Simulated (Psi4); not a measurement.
C$_{3}$H$_{3}$N: single-point calculation

System: C$_{3}$H$_{3}$N (E-propargylimine).
Method: CAM-B3LYP/def2-SVPD, RKS (Psi4 1.11).

The geometry comes from this level: PBE0-D4/def2-TZVP.

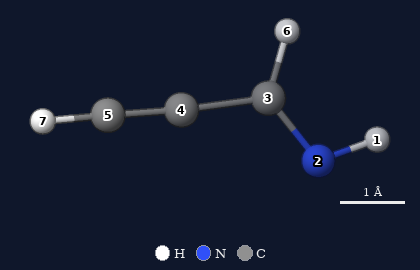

Figure 1. The input geometry (ball-and-stick view, seen at a tilt; atoms are numbered from 1 in the order of the input).

**Input file (run.py)**
```python
import numpy as np
from ase.calculators.psi4 import Psi4
from ase.io import read

a = read('c3h3n.xyz')
calc = Psi4(atoms=a, method='cam-b3lyp', basis='def2-SVPD', memory='2200MB', num_threads=1, charge=0, multiplicity=1, label='psi4-calc', reference='rks')
calc.psi4.set_options({'puream': True, 'e_convergence': 1e-09, 'd_convergence': 1e-08, 'scf_type': 'pk', 'dft_radial_points': 99, 'dft_spherical_points': 590})
a.calc = calc

print(f'energy: {a.get_potential_energy():.6f} eV')
```

**File c3h3n.xyz**
```
7
C3H3N
H      0.841710    -2.014980     1.203370
N      0.102900    -1.529480     0.695820
C      0.496610    -0.371020     0.360310
C     -0.343680     0.528040    -0.365300
C     -0.996310     1.332180    -0.974190
H      1.491240     0.025700     0.594490
H     -1.592480     2.029580    -1.514510
```

Run on 1 thread of Intel Xeon (Granite Rapids), 64 GiB of memory available, shared host.

Run as:
```bash
python run.py
```

**Log**
```
=> Loading Basis Set <=

    Name: DEF2-SVPD
    Role: ORBITAL
    Keyword: BASIS

         ---------------------------------------------------------
                                   SCF
                              RKS Reference
                        1 Threads,   2098 MiB Core
         ---------------------------------------------------------

  ==> Geometry <==

    Molecular point group: c1
    Full point group: C1

    Geometry (in Angstrom), charge = 0, multiplicity = 1:

       Center              X                  Y                   Z               Mass
    ------------   -----------------  -----------------  -----------------  -----------------
         H            0.991321461010    -1.948854514956     1.235824946673     1.007825032230
         N            0.252511461010    -1.463354514956     0.728274946673    14.003074004430
         C            0.646221461010    -0.304894514956     0.392764946673    12.000000000000
         C           -0.194068538990     0.594165485044    -0.332845053327    12.000000000000
         C           -0.846698538990     1.398305485044    -0.941735053327    12.000000000000
         H            1.640851461010     0.091825485044     0.626944946673     1.007825032230
         H           -1.442868538990     2.095705485044    -1.482055053327     1.007825032230

  Running in c1 symmetry.

  Rotational constants: A =      2.16237  B =      0.15990  C =      0.14889 [cm^-1]
  Rotational constants: A =  64826.35477  B =   4793.59958  C =   4463.54195 [MHz]
  Nuclear repulsion =   90.453680095321630

  Charge       = 0
  Multiplicity = 1
  Electrons    = 28
  Nalpha       = 14
  Nbeta        = 14

  ==> Algorithm <==

  SCF Algorithm Type is PK.
  DIIS enabled.
  MOM disabled.
  Fractional occupation disabled.
  Guess Type is SAD.
  Energy threshold   = 1.00e-09
  Density threshold  = 1.00e-08
  Integral threshold = 1.00e-12

  ==> Primary Basis <==

  Basis Set: DEF2-SVPD
    Blend: DEF2-SVPD
    Number of shells: 44
    Number of basis functions: 104
    Number of Cartesian functions: 112
    Spherical Harmonics?: true
    Max angular momentum: 2

  ==> DFT Potential <==

   => LibXC <=

    Version 7.1.2

   => Composite Functional: CAM-B3LYP <=

    CAM-B3LYP Hyb-GGA Exchange-Correlation Functional

    Deriv               =              1
    GGA                 =           TRUE
    Meta                =          FALSE

    Exchange Hybrid     =           TRUE
    MP2 Hybrid          =          FALSE

   => Exchange Functionals <=

    0.3500         Becke 88 [omega = 0.3300]
    0.4600   Short-range recipe for B88 functional - erf [omega = 0.3300]

   => Exact (HF) Exchange <=

    0.4600            HF,LR [omega = 0.3300]
    0.1900               HF

   => Correlation Functionals <=

    0.1900   Vosko, Wilk & Nusair (VWN5)
    0.8100   Lee, Yang & Parr

   => LibXC Density Thresholds  <==

    XC_HYB_GGA_XC_CAM_B3LYP:  1.00E-14

   => Molecular Quadrature <=

    Radial Scheme          =       TREUTLER
    Pruning Scheme         =           NONE
    Nuclear Scheme         =       TREUTLER

    Blocking Scheme        =         OCTREE
    BS radius alpha        =              1
    Pruning alpha          =              1
    Radial Points          =             99
    Spherical Points       =            590
    Total Points           =         392302
    Total Blocks           =           2833
    Max Points             =            256
    Max Functions          =            103
    Weights Tolerance      =       1.00E-15

  ==> Integral Setup <==

  Using in-core PK algorithm.
   Calculation information:
      Number of atoms:                   7
      Number of AO shells:              44
      Number of primitives:             74
      Number of atomic orbitals:       112
      Number of basis functions:       104

      Integral cutoff                 1.00e-12
      Number of threads:                 1

  Performing in-core PK
  Using 44725590 doubles for integral storage.
  We computed 471969 shell quartets total.
  Whereas there are 490545 unique shell quartets.

  Computing range-separated integrals for PK
  We computed 471969 wK shell quartets total.
  Whereas there are 490545 wK unique shell quartets.

  ==> DiskJK: Disk-Based J/K Matrices <==

    J tasked:                  Yes
    K tasked:                  Yes
    wK tasked:                 Yes
    Omega:               3.300E-01
    Memory [MiB]:              892
    Schwarz Cutoff:          1E-12

  Cached 50.0% of DFT collocation blocks in 0.508 [GiB].

  Minimum eigenvalue in the overlap matrix is 3.3015723506E-05.
  Reciprocal condition number of the overlap matrix is 4.0657309972E-06.
    Using symmetric orthogonalization.

  ==> Pre-Iterations <==

  SCF Guess: Superposition of Atomic Densities via on-the-fly atomic UHF (no occupation information).

   -------------------------
    Irrep   Nso     Nmo
   -------------------------
     A        104     104
   -------------------------
    Total     104     104
   -------------------------

  ==> Iterations <==

                        Total Energy        Delta E     RMS |[F,P]|

   @RKS iter SAD:  -169.76849168391149   -1.69768e+02   0.00000e+00
   @RKS iter   1:  -170.38917039407340   -6.20679e-01   5.56034e-03 DIIS/ADIIS
   @RKS iter   2:  -170.40828480636532   -1.91144e-02   5.50932e-03 DIIS/ADIIS
   @RKS iter   3:  -170.55568811854226   -1.47403e-01   1.21110e-03 DIIS/ADIIS
   @RKS iter   4:  -170.56318059928196   -7.49248e-03   1.76926e-04 DIIS/ADIIS
   @RKS iter   5:  -170.56335300631162   -1.72407e-04   4.10507e-05 DIIS
   @RKS iter   6:  -170.56335788912517   -4.88281e-06   3.09108e-05 DIIS
   @RKS iter   7:  -170.56336312631470   -5.23719e-06   5.59330e-06 DIIS
   @RKS iter   8:  -170.56336333505701   -2.08742e-07   1.48279e-06 DIIS
   @RKS iter   9:  -170.56336335387937   -1.88224e-08   5.25485e-07 DIIS
   @RKS iter  10:  -170.56336335717978   -3.30041e-09   1.13426e-07 DIIS
   @RKS iter  11:  -170.56336335751988   -3.40094e-10   2.52486e-08 DIIS
   @RKS iter  12:  -170.56336335754006   -2.01794e-11   5.53658e-09 DIIS
  Energy and wave function converged.

  ==> Post-Iterations <==

   Electrons on quadrature grid:
      Ntotal   =   28.0000000029 ; deviation = 2.870e-09

    Orbital Energies [Eh]
    ---------------------

    Doubly Occupied:

       1A    -14.412932     2A    -10.340855     3A    -10.283163
       4A    -10.279684     5A     -1.003374     6A     -0.850208
       7A     -0.740264     8A     -0.611852     9A     -0.601392
      10A     -0.543381    11A     -0.449828    12A     -0.366549
      13A     -0.354223    14A     -0.348868

    Virtual:

      15A     -0.014776    16A      0.042194    17A      0.066795
      18A      0.087679    19A      0.105451    20A      0.124807
      21A      0.132639    22A      0.172470    23A      0.191110
      24A      0.198444    25A      0.210227    26A      0.241713
      27A      0.247994    28A      0.265042    29A      0.266070
      30A      0.291808    31A      0.293065    32A      0.320578
      33A      0.346866    34A      0.353430    35A      0.362972
      36A      0.371220    37A      0.385894    38A      0.388108
      39A      0.397675    40A      0.417691    41A      0.433164
      42A      0.442603    43A      0.453384    44A      0.488039
      45A      0.489122    46A      0.508540    47A      0.528804
      48A      0.558317    49A      0.575417    50A      0.603330
      51A      0.618593    52A      0.622109    53A      0.677626
      54A      0.689371    55A      0.721465    56A      0.768688
      57A      0.772615    58A      0.951903    59A      0.976928
      60A      0.987561    61A      0.996888    62A      1.048826
      63A      1.064615    64A      1.074738    65A      1.092212
      66A      1.117894    67A      1.147181    68A      1.239704
      69A      1.241798    70A      1.258044    71A      1.330625
      72A      1.352025    73A      1.528822    74A      1.542117
      75A      1.575743    76A      1.588562    77A      1.647409
      78A      1.681307    79A      1.687165    80A      1.758241
      81A      1.767288    82A      1.870015    83A      1.880175
      84A      1.929689    85A      2.008078    86A      2.042414
      87A      2.097924    88A      2.106380    89A      2.138933
      90A      2.215616    91A      2.237373    92A      2.266995
      93A      2.339365    94A      2.510389    95A      2.633073
      96A      2.806086    97A      2.831316    98A      2.929461
      99A      2.998411   100A      3.124616   101A      3.239956
     102A      3.413387   103A      3.633230   104A      3.982472

    Final Occupation by Irrep:
              A
    DOCC [    14 ]
    NA   [    14 ]
    NB   [    14 ]

  @RKS Final Energy:  -170.56336335754006

   => Energetics <=

    Nuclear Repulsion Energy =             90.4536800953216300
    One-Electron Energy =                -407.7062693378204017
    Two-Electron Energy =                 164.1835963927631497
    DFT Exchange-Correlation Energy =     -17.4943705078044616
    Empirical Dispersion Energy =           0.0000000000000000
    VV10 Nonlocal Energy =                  0.0000000000000000
    Total Energy =                       -170.5633633575400552

Computation Completed

Properties will be evaluated at   0.000000,   0.000000,   0.000000 [a0]

Properties computed using the SCF density matrix

 Multipole Moments:

 ------------------------------------------------------------------------------------
     Multipole            Electronic (a.u.)      Nuclear  (a.u.)        Total (a.u.)
 ------------------------------------------------------------------------------------

 L = 1.  Multiply by 2.5417464519 to convert [e a0] to [Debye]
 Dipole X            :         -0.5050375            1.1142031            0.6091656
 Dipole Y            :          0.2800046            0.2280022            0.5080068
 Dipole Z            :         -0.3247260            0.3547933            0.0300672
 Magnitude           :                                                    0.7937618

 ------------------------------------------------------------------------------------

	total time  =         15 seconds =       0.25 minutes
```

**Standard output**
```
energy: -4641.265522 eV
```

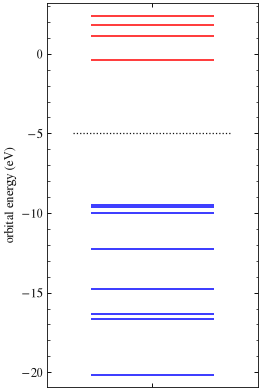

Figure 2. Orbital energies near the frontier; the dotted line parts filled from empty levels, and levels within 0.02 eV of each other stand side by side. Highest filled −9.49 eV, lowest empty −0.40 eV, 9.09 eV apart.

**Summary**

| quantity | value |
| --- | --- |
| outcome | converged |
| total energy | −170.563363 hartree |
| basis functions | 104 |
| HOMO | −9.49 eV |
| LUMO | −0.40 eV |
| dipole moment | 2.02 D |
| wall time | 17 s |
| peak memory | 1.1 GiB |
